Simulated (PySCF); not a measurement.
## Run report: C6H10Si, NMR shielding calculation

- system: C6H10Si, SMILES CC#C[SiH]1CCC1
- method: GIAO PBE0/pcSseg-1 NMR shielding, non-relativistic, gas phase (PySCF 2.14.0)

The geometry comes from this level: GFN2-xTB. It belongs to a series of runs on one base structure; here: PBE0/pcSseg-1; conv 1e-07. Figures and captions count atoms from 1; the log counts them from 0 in places.

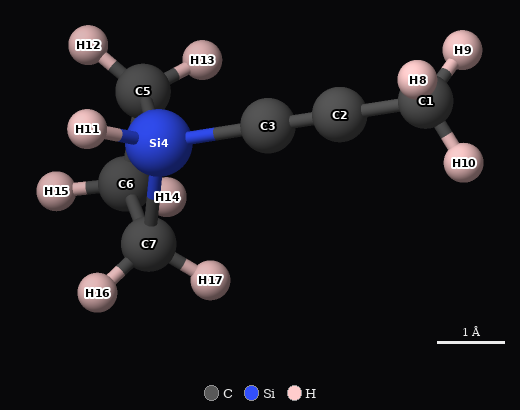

The structure as given in the input (ball-and-stick view, seen at a tilt; atoms are numbered from 1 in the order of the input). Bond lengths as drawn: C–C 1.21 to 1.54 Å, C–H 1.09 Å, C–Si 1.84 to 1.91 Å and H–Si 1.47 Å.

### Input
```
{"job": {"kind": "nmr", "xc": "PBE0", "basis": "pcSseg-1", "pop": false, "scf": {"conv": 1e-07}}, "charge": 0, "multiplicity": 1}
C     -3.814485    -0.138868    -0.052940
C     -2.415652     0.185308     0.109946
C     -1.249182     0.456727     0.247534
Si     0.537240     0.857492     0.452459
C      1.655359    -0.553455     1.104637
C      2.508402    -0.512314    -0.180263
C      1.670003     0.457857    -1.038109
H     -4.431850     0.648047     0.379878
H     -4.038800    -1.080709     0.447499
H     -4.054027    -0.234818    -1.111804
H      0.697924     2.175440     1.076910
H      2.226219    -0.367404     2.011862
H      1.148437    -1.508000     1.232498
H      2.633723    -1.491405    -0.642113
H      3.500067    -0.106881     0.018347
H      2.249815     1.273130    -1.465131
H      1.169809    -0.048119    -1.861609
```

The first line tells a small driver script what to run in PySCF; the rest is the geometry in Å.

Run as:
```bash
OMP_NUM_THREADS=1 python <driver script> task.json out
```

### The program's output
```
final grid: 132896 points
cycle   1  E = -523.5607924283  dE =  7.272e-01  |g| = 5.173e-01  |ddm| = 3.923e+00
cycle   2  E = -523.5319252810  dE =  2.887e-02  |g| = 6.130e-01  |ddm| = 1.211e+00
cycle   3  E = -523.6282672563  dE = -9.634e-02  |g| = 1.329e-01  |ddm| = 6.712e-01
cycle   4  E = -523.6321789894  dE = -3.912e-03  |g| = 5.329e-02  |ddm| = 1.347e-01
cycle   5  E = -523.6328420248  dE = -6.630e-04  |g| = 1.568e-02  |ddm| = 5.039e-02
cycle   6  E = -523.6329052900  dE = -6.327e-05  |g| = 2.617e-03  |ddm| = 2.009e-02
cycle   7  E = -523.6329071902  dE = -1.900e-06  |g| = 5.407e-04  |ddm| = 4.348e-03
cycle   8  E = -523.6329072649  dE = -7.465e-08  |g| = 1.074e-04  |ddm| = 7.384e-04
converged SCF energy = -523.6329072649

GIAO shielding tensors (ppm)
atom      isotropic    diamagn.    paramagn.     s11        s22        s33       span
  0 C      180.800     251.146     -70.347    172.607    172.741    197.050     24.443
  1 C       71.136     275.587    -204.451    -19.849    -19.088    252.345    272.194
  2 C      100.877     255.675    -154.798     14.917     15.586    272.128    257.211
  3 Si     384.302     881.391    -497.089    352.342    383.869    416.694     64.351
  4 C      170.376     254.891     -84.515    145.422    173.084    192.622     47.200
  5 C      166.651     250.863     -84.212    151.011    168.015    180.926     29.916
  6 C      170.412     254.768     -84.356    145.506    173.086    192.645     47.139
  7 H       29.610      25.867       3.743     24.537     27.897     36.396     11.859
  8 H       29.596      28.589       1.007     24.614     27.998     36.177     11.564
  9 H       29.599      28.541       1.058     24.637     27.972     36.189     11.552
 10 H       26.544      29.195      -2.651     22.903     25.688     31.043      8.141
 11 H       30.193      30.940      -0.747     26.123     27.947     36.509     10.385
 12 H       29.994      32.906      -2.911     26.914     28.121     34.948      8.034
 13 H       29.477      30.692      -1.214     25.209     27.401     35.822     10.613
 14 H       29.531      30.165      -0.634     25.308     28.150     35.136      9.828
 15 H       30.197      31.030      -0.832     26.129     27.953     36.510     10.381
 16 H       29.998      32.991      -2.993     26.914     28.129     34.952      8.038
```

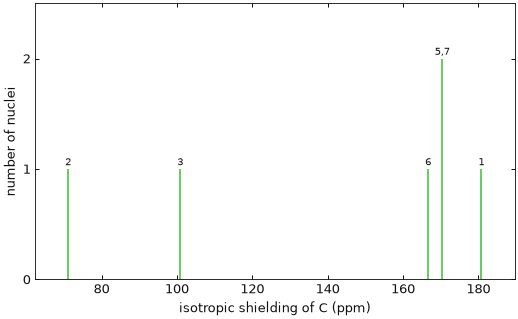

Isotropic shieldings of the carbon nuclei in this fixed geometry, labelled by atom number; shielding grows to the right, so chemical shift grows to the left. The least shielded is C2 (71.1 ppm), the most shielded C1 (180.8 ppm).

### Key numbers

```tsv
quantity	value
outcome	converged
total energy	−523.632907 hartree
HOMO	−7.34 eV
LUMO	−0.03 eV
dipole moment	1.37 D
isotropic shielding, C	71.1 to 180.8 ppm
isotropic shielding, Si	384.3 ppm
isotropic shielding, H	26.5 to 30.2 ppm
hardware	1 CPU thread, shared host
wall time	29 s
peak memory	0.78 GiB
```

Settings chosen away from the usual ones: PBE0/pcSseg-1; conv 1e-07.

Hardware: one thread of Intel Xeon at 2.7 GHz. The machine was shared with other jobs.
